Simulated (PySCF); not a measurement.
## Geometry relaxation of CHF$_{2}$S

The run: geometry relaxation of CHF$_{2}$S, multiplicity 2. Method and program: B97-D/ANO-pVDZ, UKS, dispersion D3(BJ) (PySCF 2.14.0).

The run did not end well. The atoms were displaced at random from an optimised geometry. Figures and captions count atoms from 1; the log counts them from 0 in places.

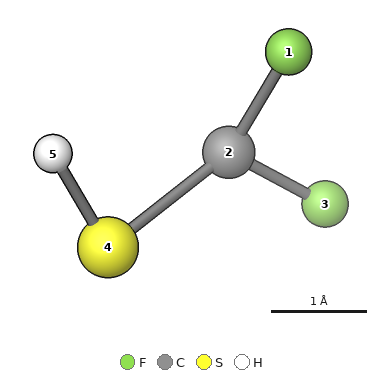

**Figure 1.** The starting structure (ball-and-stick view, seen at a tilt; atoms are numbered from 1 in the order of the input). Bond lengths as drawn: C–F 1.29 to 1.37 Å, C–S 1.75 Å and H–S 1.22 Å.

Input file (run.py)
```python
from pyscf import gto, dft
from pyscf.geomopt.geometric_solver import kernel as optimise

system = gto.Mole()
system.atom = '''
F      1.121841    -0.055313     1.019866
C      0.188192    -0.382164     0.074717
F     -0.181728    -1.533198     0.530868
S     -0.975017     0.671629    -0.689745
H     -0.119352     1.521206    -0.849400
'''
system.max_memory = 1860
system.spin = 1
system.verbose = 3
system.basis = 'ano-pvdz'
system.build()

calc0 = dft.UKS(system, xc='b97-d')
calc0.max_cycle = 100
calc0.disp = 'd3bj'
calc0 = calc0.newton()
converged, mol_eq = optimise(calc0, maxsteps=100, convergence_set='NWCHEM_LOOSE')
print('converged:', converged)
print(mol_eq.tostring())

calc0.reset(mol_eq)
system = mol_eq
calc0.kernel()
etot = calc0.e_tot
print('E(%s) = %.9f' % ('B97-D', etot))
dip = calc0.dip_moment()
pop, q = calc0.mulliken_pop()
```

Machine: 1 thread of Arm Neoverse V2, 24 GiB of memory available, shared host.

Launch command:
```bash
OMP_NUM_THREADS=1 python run.py
```

Log
```
#|     Arguments passed to driver run_optimizer():      |#
convergence_set           NWCHEM_LOOSE
customengine              <pyscf.geomopt.geometric_solver.PySCFEngine object>
maxiter                   100
----------------------------------------------------------
Custom engine selected.
Bonds will be generated from interatomic distances less than 1.20 times sum of covalent radii
15 internal coordinates being used (instead of 15 Cartesians)
Internal coordinate system (atoms numbered from 1):
Distance 1-2
Distance 2-3
Distance 2-4
Distance 4-5
Angle 1-2-3
Angle 1-2-4
Angle 3-2-4
Angle 2-4-5
Dihedral 1-2-4-5
Dihedral 3-2-4-5
Translation-X 1-5
Translation-Y 1-5
Translation-Z 1-5
Rotation-A 1-5
Rotation-B 1-5
Rotation-C 1-5
<class 'geometric.internal.Distance'> : 4
<class 'geometric.internal.Angle'> : 4
<class 'geometric.internal.Dihedral'> : 2
<class 'geometric.internal.TranslationX'> : 1
<class 'geometric.internal.TranslationY'> : 1
<class 'geometric.internal.TranslationZ'> : 1
<class 'geometric.internal.RotationA'> : 1
<class 'geometric.internal.RotationB'> : 1
<class 'geometric.internal.RotationC'> : 1
> ===== Optimization Info: ====
> Job type: Energy minimization
> Maximum number of optimization cycles: 100
> Initial / maximum trust radius (Angstrom): 0.100 / 0.300
> Convergence Criteria:
> Will converge when all 5 criteria are reached:
>  |Delta-E| < 1.00e-06
>  RMS-Grad  < 3.00e-03
>  Max-Grad  < 4.50e-03
>  RMS-Disp  < 3.60e-03
>  Max-Disp  < 5.40e-03
> === End Optimization Info ===

Geometry optimization cycle 1
Cartesian coordinates (Angstrom)
 Atom        New coordinates             dX        dY        dZ
   F   1.121841  -0.055313   1.019866    0.000000  0.000000  0.000000
   C   0.188192  -0.382164   0.074717    0.000000  0.000000  0.000000
   F  -0.181728  -1.533198   0.530868    0.000000  0.000000  0.000000
   S  -0.975017   0.671629  -0.689745    0.000000  0.000000  0.000000
   H  -0.119352   1.521206  -0.849400    0.000000  0.000000  0.000000

WARN: Mole.unit (angstrom) is changed to Bohr

WARN: HOMO -0.141886902530501 >= LUMO -0.141886902530501

converged SCF energy = -636.501562399076  <S^2> = 0.75349251  2S+1 = 2.0034895
--------------- SecondOrderUKS_Scanner gradients ---------------
         x                y                z
0 F    -0.0050970551    -0.0406219948     0.0030076620
1 C    -0.0488755324     0.0004686626    -0.0027496127
2 F     0.0456205004     0.0521835004     0.0040129637
3 S     0.0745732608     0.0559626682    -0.0204134740
4 H    -0.0661968366    -0.0680228897     0.0160833103
----------------------------------------------
cycle 1: E = -636.501562399  dE = -636.502  norm(grad) = 0.165166
Step    0 : Gradient = 7.386e-02/9.627e-02 (rms/max) Energy = -636.5015623991
Hessian Eigenvalues: 2.30000e-02 5.00000e-02 5.00000e-02 ... 3.94186e-01 5.13334e-01 6.94053e-01

Geometry optimization cycle 2
Cartesian coordinates (Angstrom)
 Atom        New coordinates             dX        dY        dZ
   F   1.118955   0.075837   1.000403   -0.002886  0.131150 -0.019463
   C   0.233115  -0.446666   0.082082    0.044923 -0.064502  0.007365
   F  -0.270041  -1.611767   0.493494   -0.088313 -0.078569 -0.037374
   S  -0.976000   0.629296  -0.615598   -0.000983 -0.042333  0.074147
   H  -0.072812   1.576348  -0.872328    0.046540  0.055142 -0.022928
converged SCF energy = -636.526646347533  <S^2> = 0.7534383  2S+1 = 2.0034354
```

Outcome

| quantity | value |
| --- | --- |
| outcome | stopped at the time limit |
| basis functions | 65 |
| wall time | 25 min |
| peak memory | 0.69 GiB |

Diagnosis

The run was cut off by its time limit, so the output is incomplete.
